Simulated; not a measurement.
**Strength of the C–Sn bond: SnH(CH3)(OH)2 → SnH(OH)2 + CH3**

Species: SnH(CH3)(OH)2, singlet; SnH(OH)2, doublet; CH3 (methyl radical) `[CH3]`, doublet. 

Shapes, held fixed at every level: PBE0-D4/def2-TZVP. Flexible molecules stand in one conformer, not always the lowest. Programs: an electronic-structure code. The zero-point and thermal change to 298 K, harmonic and unscaled (PBE0-D4/def2-TZVP), is -16.2 kJ/mol.

```
                level                   kind  ΔH(298 K) (kJ/mol)  less CCSD(T)/def2-TZVPP core time (sum over the molecules)
          HF/def2-SVP           Hartree–Fock              +193.1                    -99.7                                  –
        HF/def2-TZVPP           Hartree–Fock              +188.7                   -104.1                                  –
    PBE-D4/def2-TZVPP                    GGA              +271.4                    -21.4                               16 s
  BHLYP-D4/def2-TZVPP          global hybrid              +267.4                    -25.4                               17 s
r2SCAN0-D4/def2-TZVPP          global hybrid              +260.5                    -32.3                               25 s
     CCSD(T)/def2-SVP  coupled cluster or CI              +280.3                    -12.5                               37 s
   CCSD(T)/def2-TZVPP  coupled cluster or CI              +292.8                      0.0                             13 min
```

The highest level, CCSD(T)/def2-TZVPP, gives ΔH(298 K) = +292.8 kJ/mol; the levels span +188.7 to +292.8. The column of differences is taken from that level and isn't an error. Hartree–Fock misses the correlation of the pair that is broken and comes out low. No measured value is set beside it here. Open shells run unrestricted unless RO is named. For atoms past krypton def2 sets carry core potentials with scalar relativity. Correlated rows may include outer-core shells of Sn, which these sets cover unevenly. Core time is wall time times threads, on shared x86 and Arm servers, and rough.

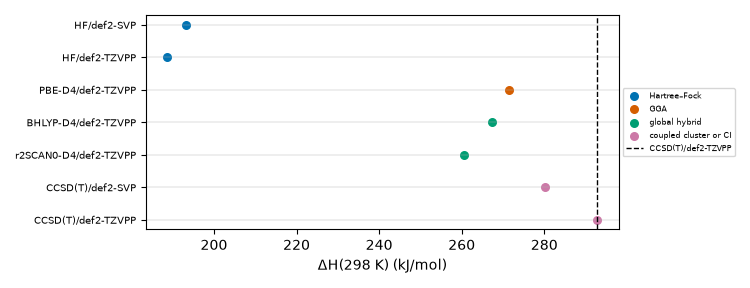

The values of the table, level by level.

Wall times: BHLYP-D4/def2-TZVPP single point (2 runs, 6 to 10 atoms), 2.3 to 3.5 s each; PBE-D4/def2-TZVPP single point (2 runs, 6 to 10 atoms), 1.8 to 4.2 s each; r2SCAN0-D4/def2-TZVPP single point (2 runs, 6 to 10 atoms), 3.6 to 4.5 s each; CCSD(T)/def2-SVP single point (2 runs, 6 to 10 atoms), 5.5 to 7 s each; PBE0-D4/def2-TZVP vibrational analysis (3 runs, 4 to 10 atoms), 3.1 s to 1.7 min each; CCSD(T)/def2-TZVPP single point (2 runs, 6 to 10 atoms), 94 s to 2.4 min each. They ran on 2 to 4 threads (processor not recorded). The times give a sense of scale, and aren't a controlled comparison. The program was a development build.
